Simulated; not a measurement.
# Geometry relaxation, with input and output: GeH$_{3}$Cl

- system: GeH$_{3}$Cl, SMILES [Cl][GeH3]
- method: RHF-CCSD(T), frozen core/cc-pV(T+d)Z

Figures and captions count atoms from 1; the log counts them from 0 in places.

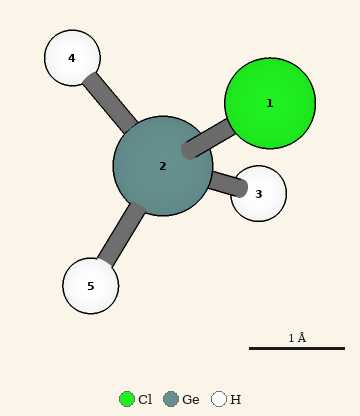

Fig. 1: The structure as given in the input (ball-and-stick view, seen at a tilt; atoms are numbered from 1 in the order of the input). Sticks mark near contacts. Bond lengths as drawn: Cl–Ge 2.16 Å and Ge–H 1.53 Å.

## Results in brief

| quantity | value |
| --- | --- |
| outcome | converged |
| total energy | −69039.5898 eV |
| mean-field energy | −69027.4101 eV |
| CCSD correlation | −11.7213 eV |
| (T) correction | −0.4584 eV |
| T1 diagnostic | 0.009 |
| SCF solution under orbital rotations | stable |
| largest force (length of the vector) at the end | 0.001 eV/Å |
| hardware | 8 threads of AMD EPYC (Zen 3), 189 GiB of memory available, shared host |
| wall time | 3.9 min (CPU time 24 min) |
| peak memory | 1.1 GiB |

## Input
```yaml
crystal:
  periodic: [false, false, false]
  atoms:
    - { symbol: Cl, position_ang: [1.46740289, -0.00644889, -0.00578397] }
    - { symbol: Ge, position_ang: [-0.68756293, 0.00287275, 0.00283345] }
    - { symbol: H, position_ang: [-1.13261708, 1.44013169, -0.28299358] }
    - { symbol: H, position_ang: [-1.13412837, -0.46376599, 1.39146789] }
    - { symbol: H, position_ang: [-1.14622451, -0.96190957, -1.09457379] }
basis:
  gaussian: { orbitals: "cc-pV(T+d)Z.json" }
correlation:
  method: ccsd_t
relax:
  f_tol: 0.002
  max_steps: 40
```

Launched with:
```bash
dft run input.yaml --threads 8 --pin off --max-ram 22528MiB --backend cpu --events-out ev --progress --plain --runs-dir out
```

## What the program printed
```
The last accepted step is kept in [file] (removed where the run ends without a failure and the disk answers)
Engine: dft, x86_64-unknown-linux-gnu
Functional definition: HF
  exchange = exact_x
  correlation = 0
829 factors; integrals over basis functions are off by at most 3.5e-4 eV
mean field evaluation 1: about -69026.5203 eV, gradient 1.4e1 eV
mean field evaluation 2: about -69026.6016 eV, gradient 1.4e1 eV
mean field evaluation 4: about -69027.3990 eV, gradient 1.8e0 eV
mean field evaluation 8: about -69027.4112 eV, gradient 1.0e-1 eV
mean field evaluation 16: about -69027.2015 eV, gradient 6.4e0 eV
mean field -69027.41125112 eV, -2536.7105750187 hartree, gradient 1.5e-6 eV, S^2 0.000000; 0 other end points of the search recorded, 0 dependent functions left out
14 core orbitals not correlated: weight in the atoms' cores, before any rotation towards them, 1.000 or more for the frozen orbitals, at most 0.000 for the correlated occupied ones
reference -69027.41125112 eV, -2536.7105750187 hartree; 12, 12 occupied and 98, 98 virtual orbitals, 829 factors
second order -10.78411911 eV of doubles, -0.00000000 eV of singles
cycle   1  -11.32422569 eV  change   -5.4e-1 eV  update   7.4e-2
cycle   2  -11.68345966 eV  change   -3.6e-1 eV  update   2.2e-2
cycle   3  -11.72029624 eV  change   -3.7e-2 eV  update   8.6e-3
cycle   4  -11.71622999 eV  change    4.1e-3 eV  update   2.0e-3
cycle   5  -11.71601081 eV  change    2.2e-4 eV  update   5.9e-4
cycle   6  -11.71588199 eV  change    1.3e-4 eV  update   1.8e-4
cycle   7  -11.71589266 eV  change   -1.1e-5 eV  update   5.3e-5
cycle   8  -11.71591019 eV  change   -1.8e-5 eV  update   1.7e-5
cycle   9  -11.71591036 eV  change   -1.7e-7 eV  update   5.3e-6
perturbative correction -0.45906608 eV, -0.0168703675 hartree
the calculation of the forces begins
relax step   1: F+E_penalty+E_count = -69039.58622756 eV  Δ(F+E_penalty+E_count) = +0.000e0 eV  max|allowed force component| = 1.949e-1 eV/Å  Δτ_max = 0.0000 Å  (61 SCF iters, accepted)
these checks for a lower state are left out or cut short: starts, cluster_reference, orbital_swaps, neighbouring_geometries, increment
829 factors; integrals over basis functions are off by at most 3.5e-4 eV
mean field evaluation 32: about -69027.4103 eV, gradient 1.2e-6 eV
mean field -69027.41029648 eV, -2536.7105399366 hartree, gradient 1.2e-6 eV, S^2 0.000000; 0 other end points of the search recorded, 0 dependent functions left out
14 core orbitals not correlated: weight in the atoms' cores, before any rotation towards them, 1.000 or more for the frozen orbitals, at most 0.000 for the correlated occupied ones
reference -69027.41029648 eV, -2536.7105399366 hartree; 12, 12 occupied and 98, 98 virtual orbitals, 829 factors
second order -10.79279554 eV of doubles, -0.00000000 eV of singles
cycle   1  -11.33066503 eV  change   -5.4e-1 eV  update   7.4e-2
cycle   2  -11.68846283 eV  change   -3.6e-1 eV  update   2.2e-2
cycle   3  -11.72516451 eV  change   -3.7e-2 eV  update   8.6e-3
cycle   4  -11.72112172 eV  change    4.0e-3 eV  update   2.0e-3
cycle   5  -11.72089389 eV  change    2.3e-4 eV  update   5.9e-4
cycle   6  -11.72076569 eV  change    1.3e-4 eV  update   1.8e-4
cycle   7  -11.72077816 eV  change   -1.2e-5 eV  update   5.3e-5
cycle   8  -11.72079565 eV  change   -1.7e-5 eV  update   1.7e-5
cycle   9  -11.72079596 eV  change   -3.0e-7 eV  update   5.3e-6
perturbative correction -0.45855868 eV, -0.0168517208 hartree
the calculation of the forces begins
relax step   2: F+E_penalty+E_count = -69039.58965113 eV  Δ(F+E_penalty+E_count) = -3.424e-3 eV  max|allowed force component| = 3.692e-2 eV/Å  Δτ_max = 0.0139 Å  (40 SCF iters, accepted)
these checks for a lower state are left out or cut short: starts, cluster_reference, orbital_swaps, neighbouring_geometries, increment
829 factors; integrals over basis functions are off by at most 3.5e-4 eV
mean field -69027.40996161 eV, -2536.7105276301 hartree, gradient 3.6e-6 eV, S^2 0.000000; 0 other end points of the search recorded, 0 dependent functions left out
14 core orbitals not correlated: weight in the atoms' cores, before any rotation towards them, 1.000 or more for the frozen orbitals, at most 0.000 for the correlated occupied ones
reference -69027.40996161 eV, -2536.7105276301 hartree; 12, 12 occupied and 98, 98 virtual orbitals, 829 factors
second order -10.79420007 eV of doubles, -0.00000000 eV of singles
cycle   1  -11.33162403 eV  change   -5.4e-1 eV  update   7.4e-2
cycle   2  -11.68919243 eV  change   -3.6e-1 eV  update   2.2e-2
cycle   3  -11.72583996 eV  change   -3.7e-2 eV  update   8.6e-3
cycle   4  -11.72180339 eV  change    4.0e-3 eV  update   2.0e-3
cycle   5  -11.72157421 eV  change    2.3e-4 eV  update   5.9e-4
cycle   6  -11.72144731 eV  change    1.3e-4 eV  update   1.8e-4
cycle   7  -11.72145966 eV  change   -1.2e-5 eV  update   5.3e-5
cycle   8  -11.72147716 eV  change   -1.7e-5 eV  update   1.7e-5
cycle   9  -11.72147730 eV  change   -1.4e-7 eV  update   5.2e-6
perturbative correction -0.45839287 eV, -0.0168456274 hartree
the calculation of the forces begins
relax step   3: F+E_penalty+E_count = -69039.58983178 eV  Δ(F+E_penalty+E_count) = -1.807e-4 eV  max|allowed force component| = 1.511e-2 eV/Å  Δτ_max = 0.0050 Å  (38 SCF iters, accepted)
these checks for a lower state are left out or cut short: starts, cluster_reference, orbital_swaps, neighbouring_geometries, increment
829 factors; integrals over basis functions are off by at most 3.5e-4 eV
mean field -69027.41011216 eV, -2536.7105331629 hartree, gradient 2.9e-6 eV, S^2 0.000000; 0 other end points of the search recorded, 0 dependent functions left out
14 core orbitals not correlated: weight in the atoms' cores, before any rotation towards them, 1.000 or more for the frozen orbitals, at most 0.000 for the correlated occupied ones
reference -69027.41011216 eV, -2536.7105331629 hartree; 12, 12 occupied and 98, 98 virtual orbitals, 829 factors
second order -10.79390644 eV of doubles, -0.00000000 eV of singles
cycle   1  -11.33140902 eV  change   -5.4e-1 eV  update   7.4e-2
cycle   2  -11.68900996 eV  change   -3.6e-1 eV  update   2.2e-2
cycle   3  -11.72567099 eV  change   -3.7e-2 eV  update   8.6e-3
cycle   4  -11.72163220 eV  change    4.0e-3 eV  update   2.0e-3
cycle   5  -11.72140348 eV  change    2.3e-4 eV  update   5.9e-4
cycle   6  -11.72127620 eV  change    1.3e-4 eV  update   1.8e-4
cycle   7  -11.72128861 eV  change   -1.2e-5 eV  update   5.3e-5
cycle   8  -11.72130636 eV  change   -1.8e-5 eV  update   1.7e-5
cycle   9  -11.72130644 eV  change   -8.4e-8 eV  update   5.2e-6
perturbative correction -0.45841961 eV, -0.0168466100 hartree
the calculation of the forces begins
relax step   4: F+E_penalty+E_count = -69039.58983821 eV  Δ(F+E_penalty+E_count) = -6.438e-6 eV  max|allowed force component| = 4.906e-3 eV/Å  Δτ_max = 0.0008 Å  (36 SCF iters, accepted)
these checks for a lower state are left out or cut short: starts, cluster_reference, orbital_swaps, neighbouring_geometries, increment
829 factors; integrals over basis functions are off by at most 3.5e-4 eV
mean field -69027.41014916 eV, -2536.7105345227 hartree, gradient 1.8e-6 eV, S^2 0.000000; 0 other end points of the search recorded, 0 dependent functions left out
14 core orbitals not correlated: weight in the atoms' cores, before any rotation towards them, 1.000 or more for the frozen orbitals, at most 0.000 for the correlated occupied ones
reference -69027.41014916 eV, -2536.7105345227 hartree; 12, 12 occupied and 98, 98 virtual orbitals, 829 factors
second order -10.79384986 eV of doubles, -0.00000000 eV of singles
cycle   1  -11.33136388 eV  change   -5.4e-1 eV  update   7.4e-2
cycle   2  -11.68896613 eV  change   -3.6e-1 eV  update   2.2e-2
cycle   3  -11.72563199 eV  change   -3.7e-2 eV  update   8.6e-3
cycle   4  -11.72159098 eV  change    4.0e-3 eV  update   2.0e-3
cycle   5  -11.72136293 eV  change    2.3e-4 eV  update   5.9e-4
cycle   6  -11.72123581 eV  change    1.3e-4 eV  update   1.8e-4
cycle   7  -11.72124821 eV  change   -1.2e-5 eV  update   5.3e-5
cycle   8  -11.72126594 eV  change   -1.8e-5 eV  update   1.7e-5
cycle   9  -11.72126627 eV  change   -3.3e-7 eV  update   5.3e-6
perturbative correction -0.45842340 eV, -0.0168467494 hartree
the calculation of the forces begins
relax step   5: F+E_penalty+E_count = -69039.58983884 eV  Δ(F+E_penalty+E_count) = -6.256e-7 eV  max|allowed force component| = 7.628e-4 eV/Å  Δτ_max = 0.0001 Å  (35 SCF iters, accepted)
829 factors; integrals over basis functions are off by at most 3.5e-4 eV
mean field evaluation 64: about -69027.4101 eV, gradient 1.8e-6 eV
mean field -69027.41014916 eV, -2536.7105345227 hartree, gradient 1.8e-6 eV, S^2 0.000000; 1 other end points of the search recorded, 0 dependent functions left out
14 core orbitals not correlated: weight in the atoms' cores, before any rotation towards them, 1.000 or more for the frozen orbitals, at most 0.000 for the correlated occupied ones
reference -69027.41014916 eV, -2536.7105345227 hartree; 12, 12 occupied and 98, 98 virtual orbitals, 829 factors
second order -10.79384986 eV of doubles, -0.00000000 eV of singles
cycle   1  -11.33136388 eV  change   -5.4e-1 eV  update   7.4e-2
cycle   2  -11.68896613 eV  change   -3.6e-1 eV  update   2.2e-2
cycle   3  -11.72563199 eV  change   -3.7e-2 eV  update   8.6e-3
cycle   4  -11.72159098 eV  change    4.0e-3 eV  update   2.0e-3
cycle   5  -11.72136293 eV  change    2.3e-4 eV  update   5.9e-4
cycle   6  -11.72123582 eV  change    1.3e-4 eV  update   1.8e-4
cycle   7  -11.72124820 eV  change   -1.2e-5 eV  update   5.3e-5
cycle   8  -11.72126593 eV  change   -1.8e-5 eV  update   1.7e-5
cycle   9  -11.72126627 eV  change   -3.3e-7 eV  update   5.3e-6
```

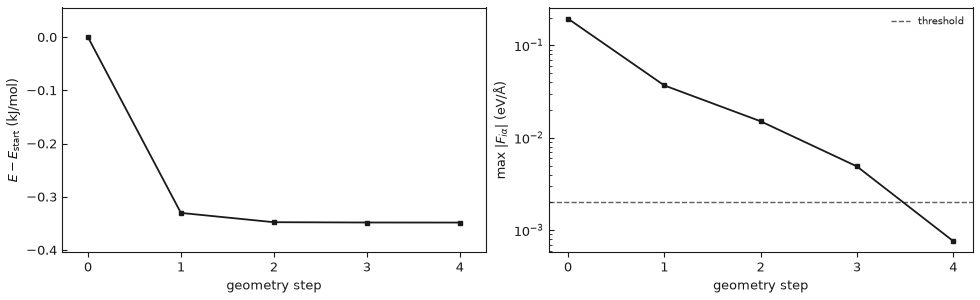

Fig. 2: Progress of the relaxation, step by step (the first geometry is step 0 here and step 1 in the log). The largest moves after the best rigid fit, 0.013 Å, are those of H3, H4 and H5. By element the largest moves are H 0.013 Å, Ge 0.003 Å. Cl stays in place. Among the contacts that change: Ge2–H3 1.531 → 1.521 Å. The energy falls by 0.35 kJ/mol in 4 geometry steps. Largest force component: 0.19 eV/Å at the start, 0.00076 eV/Å at the end. (Atoms are counted from 1 in the order of the input.)

```
perturbative correction -0.45842340 eV, -0.0168467494 hartree
the calculation of the forces begins
Total energy: -69039.58983883 eV, -2537.1581298624 hartree
Atom 0 at     1.467429    -0.006440    -0.005786 Å, force     0.000328    -0.000001    -0.000001 eV/Å
Atom 1 at    -0.684860     0.002860     0.002823 Å, force    -0.000763     0.000003     0.000003 eV/Å
Atom 2 at    -1.133559     1.427813    -0.280521 Å, force     0.000145    -0.000132     0.000026 eV/Å
Atom 3 at    -1.135074    -0.459744     1.379562 Å, force     0.000145     0.000042    -0.000127 eV/Å
Atom 4 at    -1.147066    -0.953609    -1.085129 Å, force     0.000146     0.000088     0.000100 eV/Å
Dipole moment:    -0.395823     0.001710     0.001583 e Å
```

## Trajectory as extended XYZ (Å, eV, eV/Å), 5 frames, from step=1 to step=5
```
5
Properties=species:S:1:pos:R:3:forces:R:3 step=1 energy=-69039.58623
Cl    1.4674   -0.0064   -0.0058   -0.0372   0.0002   0.0001
Ge   -0.6876    0.0029    0.0028   -0.0784   0.0003   0.0003
H    -1.1326    1.4401   -0.2830    0.0379  -0.1949   0.0389
H    -1.1341   -0.4638    1.3915    0.0381   0.0634  -0.1883
H    -1.1462   -0.9619   -1.0946    0.0397   0.1310   0.1490
5
Properties=species:S:1:pos:R:3:forces:R:3 step=2 energy=-69039.58965
Cl    1.4716   -0.0065   -0.0058   -0.0265   0.0001   0.0001
Ge   -0.6814    0.0028    0.0028   -0.0369   0.0002   0.0001
H    -1.1361    1.4270   -0.2803    0.0211  -0.0107   0.0020
H    -1.1376   -0.4595    1.3788    0.0211   0.0034  -0.0103
H    -1.1496   -0.9530   -1.0845    0.0212   0.0070   0.0080
5
Properties=species:S:1:pos:R:3:forces:R:3 step=3 energy=-69039.58983
Cl    1.4666   -0.0064   -0.0058    0.0151  -0.0001  -0.0001
Ge   -0.6849    0.0029    0.0028   -0.0096   0.0000   0.0000
H    -1.1333    1.4278   -0.2805   -0.0018   0.0009  -0.0002
H    -1.1348   -0.4598    1.3796   -0.0018  -0.0003   0.0008
H    -1.1468   -0.9536   -1.0852   -0.0018  -0.0006  -0.0006
5
Properties=species:S:1:pos:R:3:forces:R:3 step=4 energy=-69039.58984
Cl    1.4673   -0.0064   -0.0058    0.0038   0.0000   0.0000
Ge   -0.6847    0.0029    0.0028   -0.0049   0.0000   0.0000
H    -1.1336    1.4278   -0.2805    0.0004  -0.0004   0.0001
H    -1.1351   -0.4597    1.3796    0.0004   0.0001  -0.0004
H    -1.1471   -0.9536   -1.0851    0.0004   0.0003   0.0003
5
Properties=species:S:1:pos:R:3:forces:R:3 step=5 energy=-69039.58984
Cl    1.4674   -0.0064   -0.0058    0.0003   0.0000   0.0000
Ge   -0.6849    0.0029    0.0028   -0.0008   0.0000   0.0000
H    -1.1336    1.4278   -0.2805    0.0001  -0.0001   0.0000
H    -1.1351   -0.4597    1.3796    0.0001   0.0000  -0.0001
H    -1.1471   -0.9536   -1.0851    0.0001   0.0001   0.0001
```
